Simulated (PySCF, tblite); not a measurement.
# C₆H₄F₂: deprotonation, NMR shifts, part 2 of 3

tblite 0.8.0 and PySCF 2.14.0. Atoms count from 0.

## (7) Relaxing the molecule with GFN2-xTB

This step treats C₆H₃F₂−, `Fc1[c-]cc(F)cc1`.

What the job is given:

```
{"job": {"kind": "relax", "xc": "GFN2-xTB", "basis": "xTB"}, "charge": -1, "multiplicity": 1}
F      2.686500     0.308600    -0.343800
C      1.340700     0.167700    -0.197900
C      0.565700     1.279900    -0.060200
C     -0.827700     1.140500     0.089500
C     -1.354200    -0.163100     0.177600
F     -2.680800    -0.316700     0.320800
C     -0.547400    -1.281900     0.043800
C      0.837200    -1.117100    -0.113600
H     -1.480500     1.979800     0.200200
H     -1.009300    -2.282100     0.110500
H      1.483100    -1.990900    -0.217100
```

What it wrote:

```text
step      E/eV     max force
  0    -651.96831    2.946
  1    -652.16225    1.084
  2    -652.20799    0.558
  3    -652.22510    0.371
  4    -652.23291    0.242
  5    -652.23677    0.192
  6    -652.23854    0.159
  7    -652.23995    0.114
  8    -652.24058    0.073
  9    -652.24086    0.053
 10    -652.24106    0.044
 11    -652.24122    0.034
 12    -652.24131    0.024
 13    -652.24135    0.013
 14    -652.24137    0.012
 15    -652.24138    0.009
```

Relaxation path:

| step | energy from step 0 (eV) | largest force (eV/Å) |
| --- | --- | --- |
| 0 | 0.0000 | 2.9462 |
| 1 | -0.1939 | 1.0840 |
| 2 | -0.2397 | 0.5581 |
| 3 | -0.2568 | 0.3711 |
| 4 | -0.2646 | 0.2415 |
| 5 | -0.2685 | 0.1919 |
| 6 | -0.2702 | 0.1595 |
| 7 | -0.2716 | 0.1143 |
| 8 | -0.2723 | 0.0731 |
| 9 | -0.2726 | 0.0533 |
| 10 | -0.2727 | 0.0436 |
| 11 | -0.2729 | 0.0340 |
| 12 | -0.2730 | 0.0244 |
| 13 | -0.2730 | 0.0130 |
| 14 | -0.2731 | 0.0116 |
| 15 | -0.2731 | 0.0087 |

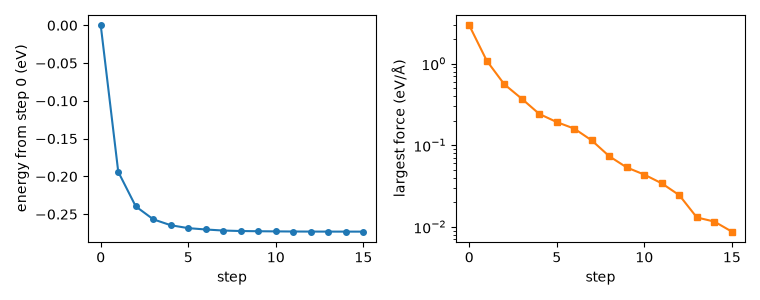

Energy and force, step by step.

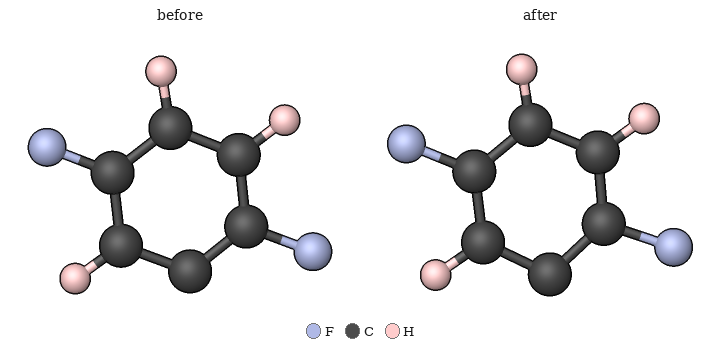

The geometry before (left) and after (right).

Close pairs (by a distance rule), those that changed most:

| bond | before (Å) | after (Å) | change (Å) |
| --- | --- | --- | --- |
| C4–F5 | 1.343 | 1.397 | +0.054 |
| F0–C1 | 1.361 | 1.403 | +0.042 |
| C1–C2 | 1.363 | 1.401 | +0.038 |
| C3–C4 | 1.409 | 1.378 | -0.030 |
| C6–H9 | 1.104 | 1.083 | -0.020 |
| C3–H8 | 1.069 | 1.089 | +0.020 |
| C6–C7 | 1.403 | 1.387 | -0.016 |
| C7–H10 | 1.092 | 1.086 | -0.005 |

The next job starts from the end point, and lists it.

## (8) Harmonic vibrations with GFN2-xTB

What the job is given:

```
{"job": {"kind": "ir", "xc": "GFN2-xTB", "basis": "xTB"}, "charge": -1, "multiplicity": 1}
F      2.685576     0.265441    -0.349814
C      1.297135     0.175571    -0.173086
C      0.584587     1.377496    -0.072393
C     -0.792696     1.113770     0.100527
C     -1.323720    -0.156766     0.157611
F     -2.699093    -0.332215     0.329615
C     -0.550309    -1.296849     0.051915
C      0.814121    -1.118602    -0.121047
H     -1.480968     1.952525     0.195018
H     -0.998915    -2.281488     0.103595
H      1.477388    -1.974231    -0.211930
```

What it wrote:

```text
mode    cm-1     km/mol
  1     121.6      1.52
  2     317.5      5.78
  3     342.6      3.81
  4     363.9      0.05
  5     399.2      0.88
  6     413.8      0.72
  7     454.2     16.25
  8     594.7      1.82
  9     643.5      0.03
 10     671.5    103.17
 11     786.7     19.11
 12     827.4      0.38
 13     857.7      2.06
 14     874.7      0.27
 15     991.3    140.20
 16    1081.1    142.13
 17    1126.3     82.72
 18    1148.8      2.82
 19    1207.2      9.26
 20    1270.8     34.80
 21    1372.9     31.44
 22    1388.0     44.43
 23    1532.0      6.65
 24    1557.8      7.20
 25    2965.7    227.54
 26    2979.6    110.58
 27    3030.1    135.28
ZPE 175.377  H(298)-E 194.580  G(298)-E 95.308 kJ/mol  S 332.96 J/(mol K)
```

The strongest bands and the atoms that carry them (share of the mass-weighted mode):

| cm⁻¹ | km/mol | atoms |
| --- | --- | --- |
| 672 | 103.2 | F0 29 %, F5 27 %, C6 13 %, C7 13 % |
| 991 | 140.2 | C2 18 %, C6 16 %, C7 15 %, C3 15 % |
| 1081 | 142.1 | C1 37 %, H10 27 %, H8 12 %, C2 11 % |
| 1126 | 82.7 | H9 58 %, C4 15 % |
| 1388 | 44.4 | C7 21 %, C3 21 %, C4 15 %, H8 11 % |
| 2966 | 227.5 | H8 92 % |
| 2980 | 110.6 | H10 88 % |
| 3030 | 135.3 | H9 88 % |

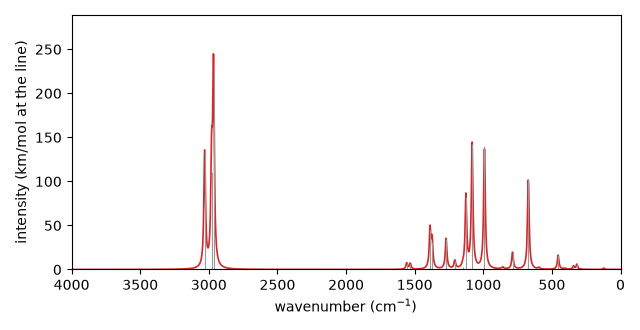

The infrared spectrum from these modes, unscaled. Lines are broadened to a width of 14 cm⁻¹ (Lorentzian).

## (9) Relaxing the molecule at PBE0-D3(BJ)/ma-def2-SVP

This step treats C₆H₃F₂−, `Fc1[c-]cc(F)cc1`.

Settings changed since step 8:

```diff
@@ -1,2 +1,2 @@
-{"job": {"kind": "ir", "xc": "GFN2-xTB", "basis": "xTB"}, "charge": -1, "multiplicity": 1}
+{"job": {"xc": "PBE0", "basis": "ma-def2-SVP", "d3": "d3bj", "grid": 1, "kind": "geom"}, "charge": -1, "multiplicity": 1}
 F      2.685576     0.265441    -0.349814
```

What it wrote:

```text
step   0  E = -429.34436555  max force = 0.022580
step   1  E = -429.34602066  max force = 0.003809
step   2  E = -429.34533919  max force = 0.006582
step   3  E = -429.34589385  max force = 0.002987
step   4  E = -429.34602996  max force = 0.001625
step   5  E = -429.34604927  max force = 0.001063
step   6  E = -429.34606007  max force = 0.000279
optimisation converged
```

Wall time 60 s (1 thread of Arm Neoverse V1, shared host); peak memory 0.6 GiB.

Step by step: (the energy doesn't fall at every step)

| step | energy from step 0 (eV) | largest force component (eV/Å) |
| --- | --- | --- |
| 0 | 0.0000 | 1.1611 |
| 1 | -0.0450 | 0.1959 |
| 2 | -0.0265 | 0.3385 |
| 3 | -0.0416 | 0.1536 |
| 4 | -0.0453 | 0.0836 |
| 5 | -0.0458 | 0.0547 |
| 6 | -0.0461 | 0.0143 |

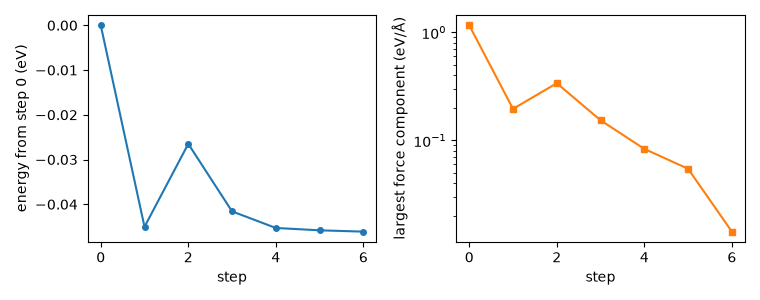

Energy and largest force along the relaxation.

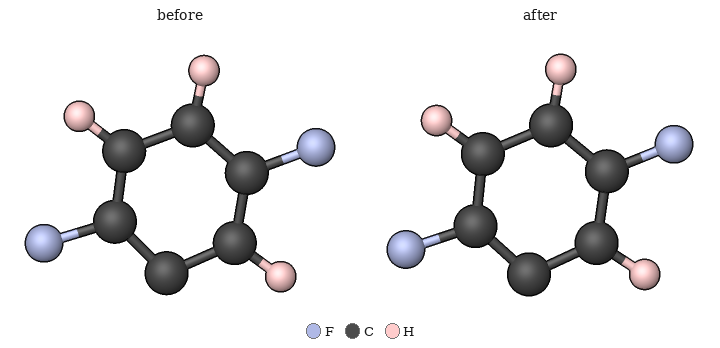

Before and after, at one scale.

Distances of close pairs at the start and the end, largest changes first:

| bond | before (Å) | after (Å) | change (Å) |
| --- | --- | --- | --- |
| C4–F5 | 1.397 | 1.370 | -0.028 |
| F0–C1 | 1.403 | 1.387 | -0.016 |
| C3–C4 | 1.378 | 1.393 | +0.015 |
| C1–C2 | 1.401 | 1.386 | -0.015 |
| C6–C7 | 1.387 | 1.400 | +0.013 |
| C3–H8 | 1.089 | 1.102 | +0.013 |
| C1–C7 | 1.382 | 1.394 | +0.012 |
| C7–H10 | 1.086 | 1.096 | +0.010 |

The end geometry stands in the next job.

| at the end point | value |
| --- | --- |
| point group (found at 0.08 Å tolerance) | Cs |
| rotational constants (GHz, main isotopes) | 5.827, 1.428, 1.147 |

## (10) Harmonic vibrations (C6H3F2−): PBE0-D3(BJ)/ma-def2-SVP

What the job is given:

```
{"job": {"xc": "PBE0", "basis": "ma-def2-SVP", "d3": "d3bj", "grid": 2, "kind": "hessian"}, "charge": -1, "multiplicity": 1}
F      2.687217     0.340680    -0.211294
C      1.309323     0.225073    -0.102474
C      0.547580     1.379333    -0.010234
C     -0.831320     1.103643     0.094732
C     -1.342196    -0.192789     0.102592
F     -2.693157    -0.389526     0.212001
C     -0.528484    -1.312925     0.005335
C      0.850049    -1.091190    -0.101066
H     -1.569941     1.916908     0.175923
H     -0.957948    -2.317587     0.013377
H      1.546186    -1.934222    -0.180853
```

What it wrote:

```text
coarse grid: 10552 points
cycle   1  E = -429.1751765594  dE =  1.217e+00  |g| = 6.588e-01  |ddm| = 8.297e+00
cycle   2  E = -429.0351631602  dE =  1.400e-01  |g| = 9.709e-01  |ddm| = 8.126e+01
cycle   3  E = -429.2738592462  dE = -2.387e-01  |g| = 1.952e-01  |ddm| = 7.536e+01
cycle   4  E = -429.2839956212  dE = -1.014e-02  |g| = 5.841e-02  |ddm| = 2.880e+00
cycle   5  E = -429.2848319405  dE = -8.363e-04  |g| = 1.552e-02  |ddm| = 1.157e+00
cycle   6  E = -429.2848868725  dE = -5.493e-05  |g| = 4.115e-03  |ddm| = 1.217e-01
cycle   7  E = -429.2848909717  dE = -4.099e-06  |g| = 9.513e-04  |ddm| = 8.492e-02
final grid: 106576 points
cycle   8  E = -429.3460484855  dE = -2.101e-05  |g| = 8.371e-03  |ddm| = 4.419e-01
cycle   9  E = -429.3460302203  dE =  1.827e-05  |g| = 1.303e-02  |ddm| = 2.312e-01
cycle  10  E = -429.3460645405  dE = -3.432e-05  |g| = 9.667e-04  |ddm| = 8.784e-02
cycle  11  E = -429.3460647568  dE = -2.163e-07  |g| = 2.064e-04  |ddm| = 8.875e-03
cycle  12  E = -429.3460647627  dE = -5.909e-09  |g| = 1.344e-04  |ddm| = 2.386e-03
cycle  13  E = -429.3460647678  dE = -5.090e-09  |g| = 2.537e-05  |ddm| = 2.321e-03
cycle  14  E = -429.3460647680  dE = -1.712e-10  |g| = 7.742e-06  |ddm| = 5.531e-04
cycle  15  E = -429.3460647680  dE = -1.478e-11  |g| = 2.668e-06  |ddm| = 1.238e-04
converged SCF energy = -429.3460647680

mode    cm-1
  1     138.2
  2     353.7
  3     374.9
  4     424.0
  5     439.9
  6     473.1
  7     523.8
  8     622.2
  9     711.4
 10     719.3
 11     783.5
 12     857.8
 13     879.7
 14     890.3
 15    1014.0
 16    1091.5
 17    1142.6
 18    1193.1
 19    1240.8
 20    1376.1
 21    1400.8
 22    1447.8
 23    1615.5
 24    1644.2
 25    3086.4
 26    3155.6
 27    3208.5
ZPE 184.278  H(298)-E 202.411  G(298)-E 105.031 kJ/mol  S 326.62 J/(mol K)
```

Run time: 6.9 min. Hardware: 1 thread of Arm Neoverse V1, shared host; peak memory 2.2 GiB.

Zero-point energy 184.28 kJ/mol (xTB gave 175.38).

## (11) Single point (C₆H₃F₂−): wB97X-D3(BJ)/ma-def2-TZVP

Geometry: PBE0-D3(BJ)/ma-def2-SVP.

Settings changed since step 10:

```diff
@@ -1,2 +1,2 @@
-{"job": {"xc": "PBE0", "basis": "ma-def2-SVP", "d3": "d3bj", "grid": 2, "kind": "hessian"}, "charge": -1, "multiplicity": 1}
+{"job": {"kind": "sp", "xc": "wB97X", "basis": "ma-def2-TZVP", "d3": "d3bj", "grid": 2}, "charge": -1, "multiplicity": 1}
 F      2.687217     0.340680    -0.211294
```

What it wrote:

```text
coarse grid: 10552 points
cycle   1  E = -430.2688872066  dE =  1.581e+00  |g| = 7.589e-01  |ddm| = 3.733e+00
cycle   2  E = -430.2897923097  dE = -2.091e-02  |g| = 7.984e-01  |ddm| = 2.983e+00
cycle   3  E = -430.3944792879  dE = -1.047e-01  |g| = 6.932e-02  |ddm| = 1.728e+00
cycle   4  E = -430.3956616724  dE = -1.182e-03  |g| = 3.716e-02  |ddm| = 2.887e-01
cycle   5  E = -430.3960387316  dE = -3.771e-04  |g| = 9.941e-03  |ddm| = 1.297e-01
cycle   6  E = -430.3960751013  dE = -3.637e-05  |g| = 3.448e-03  |ddm| = 4.732e-02
cycle   7  E = -430.3960817349  dE = -6.634e-06  |g| = 1.486e-03  |ddm| = 2.508e-02
final grid: 106576 points
cycle   8  E = -430.3855994725  dE = -7.200e-05  |g| = 5.924e-03  |ddm| = 1.069e-01
cycle   9  E = -430.3856005955  dE = -1.123e-06  |g| = 5.511e-03  |ddm| = 1.485e-02
cycle  10  E = -430.3856046028  dE = -4.007e-06  |g| = 6.740e-04  |ddm| = 3.880e-03
cycle  11  E = -430.3856047095  dE = -1.068e-07  |g| = 2.613e-04  |ddm| = 3.489e-03
cycle  12  E = -430.3856047372  dE = -2.764e-08  |g| = 5.735e-05  |ddm| = 1.937e-03
cycle  13  E = -430.3856047419  dE = -4.747e-09  |g| = 2.867e-05  |ddm| = 1.333e-03
converged SCF energy = -430.3856047419
```

Run time: 26 s. Hardware: 1 thread of Arm Neoverse V1, shared host; peak memory 1.1 GiB.

## (12) Single point (C6H4F2): wB97X-D3(BJ)/ma-def2-TZVP in 1,4-dioxane

Geometry: PBE0-D3(BJ)/ma-def2-SVP.

What the job is given:

```
{"job": {"kind": "sp", "xc": "wB97X", "basis": "ma-def2-TZVP", "d3": "d3bj", "grid": 2, "solvent": "1,4-dioxane"}, "charge": 0, "multiplicity": 1}
F      2.670241     0.314676    -0.338484
C      1.351464     0.159027    -0.174888
C      0.548252     1.287502    -0.063367
C     -0.825244     1.125911     0.110149
C     -1.351000    -0.159265     0.166304
F     -2.669815    -0.314954     0.329548
C     -0.547782    -1.287741     0.054831
C      0.825714    -1.126157    -0.118642
H      1.000425     2.279195    -0.114014
H     -1.489558     1.986643     0.201448
H     -0.999992    -2.279429     0.105241
H      1.489977    -1.986902    -0.210203
```

What it wrote:

```text
final grid: 111944 points
cycle   1  E = -431.0141413464  dE = -1.132e-04  |g| = 6.522e-03  |ddm| = 1.417e-01
cycle   2  E = -431.0141495158  dE = -8.169e-06  |g| = 4.891e-03  |ddm| = 2.796e-02
cycle   3  E = -431.0141532799  dE = -3.764e-06  |g| = 1.004e-03  |ddm| = 4.357e-03
cycle   4  E = -431.0141535670  dE = -2.872e-07  |g| = 4.836e-04  |ddm| = 3.880e-03
cycle   5  E = -431.0141536278  dE = -6.072e-08  |g| = 9.365e-05  |ddm| = 1.134e-03
cycle   6  E = -431.0141536299  dE = -2.157e-09  |g| = 2.987e-05  |ddm| = 2.047e-04
converged SCF energy = -431.0141536299
```

It took 17 s on 1 thread of Arm Neoverse V1, shared host; peak memory 1.6 GiB.

## (13) Single point (C6H3F2−): wB97X-D3(BJ)/ma-def2-TZVP in 1,4-dioxane

Geometry: PBE0-D3(BJ)/ma-def2-SVP.

What the job is given:

```
{"job": {"kind": "sp", "xc": "wB97X", "basis": "ma-def2-TZVP", "d3": "d3bj", "grid": 2, "solvent": "1,4-dioxane"}, "charge": -1, "multiplicity": 1}
F      2.687217     0.340680    -0.211294
C      1.309323     0.225073    -0.102474
C      0.547580     1.379333    -0.010234
C     -0.831320     1.103643     0.094732
C     -1.342196    -0.192789     0.102592
F     -2.693157    -0.389526     0.212001
C     -0.528484    -1.312925     0.005335
C      0.850049    -1.091190    -0.101066
H     -1.569941     1.916908     0.175923
H     -0.957948    -2.317587     0.013377
H      1.546186    -1.934222    -0.180853
```

What it wrote:

```text
final grid: 106576 points
cycle   1  E = -430.4334253906  dE = -7.644e-04  |g| = 2.420e-02  |ddm| = 6.020e-01
cycle   2  E = -430.4334804449  dE = -5.505e-05  |g| = 2.296e-02  |ddm| = 2.472e-01
cycle   3  E = -430.4336189232  dE = -1.385e-04  |g| = 2.712e-03  |ddm| = 6.614e-02
cycle   4  E = -430.4336232474  dE = -4.324e-06  |g| = 1.348e-03  |ddm| = 8.222e-02
cycle   5  E = -430.4336241400  dE = -8.926e-07  |g| = 4.338e-04  |ddm| = 3.982e-02
cycle   6  E = -430.4336242431  dE = -1.031e-07  |g| = 1.967e-04  |ddm| = 9.600e-03
cycle   7  E = -430.4336242730  dE = -2.984e-08  |g| = 6.992e-05  |ddm| = 2.951e-03
cycle   8  E = -430.4336242798  dE = -6.837e-09  |g| = 1.940e-05  |ddm| = 1.081e-03
converged SCF energy = -430.4336242798
```

Run time: 19 s. Hardware: 1 thread of Arm Neoverse V1, shared host; peak memory 1.6 GiB.

(Continued in part 3 of 3.)
